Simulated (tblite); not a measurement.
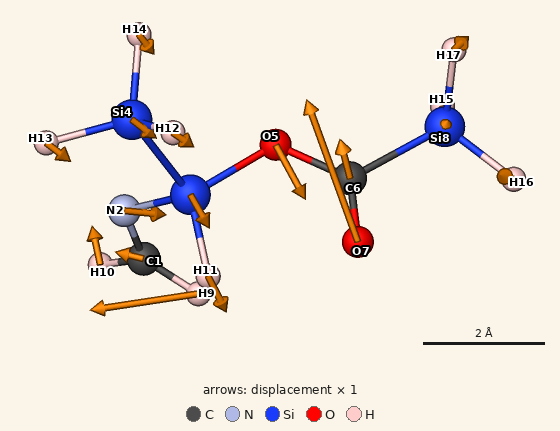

This is a relaxation of C₂H₉NO₂Si₃. The starting structure is drawn; orange arrows show the displacements, at their true length. The two geometries are superimposed by the best rigid fit.

The picture is a ball-and-stick view, seen from a free direction.

The calculation used tblite, GFN2-xTB geometry optimisation, gas phase. 

Question: Which element moves most?

Answer: Oxygen: up to 2.56 Å, against 1.85 Å for hydrogen.

Question: What happened in the run?

Answer: The energy falls by 21.0 kcal/mol in 236 geometry steps. An O atom moves most after the best rigid fit: 2.56 Å. By element the largest moves are O 2.56 Å, H 1.85 Å, N 0.78 Å, C 0.73 Å, Si 0.67 Å. Some distances before and after: O–Si 4.385 → 2.585 Å, C–O 1.398 → 1.311 Å, N–Si 1.788 → 1.715 Å, Si–Si 2.228 → 2.301 Å. Among the angles between lasting bonds that change: O–Si–H 112.6° → 97.9°, C–N–Si 120.7° → 134.1°, Si–Si–H 109.8° → 121.1°. Among other motions, groups turn about O–Si by about 110°, C–Si by about 85°, N–Si by about 80°.

The GFN2-xTB geometry optimisation behind this (17 atoms in its input) took 1.8 s of wall time on one thread of Arm Neoverse V2, with a peak memory of 0.18 GiB. The host was shared with other jobs.
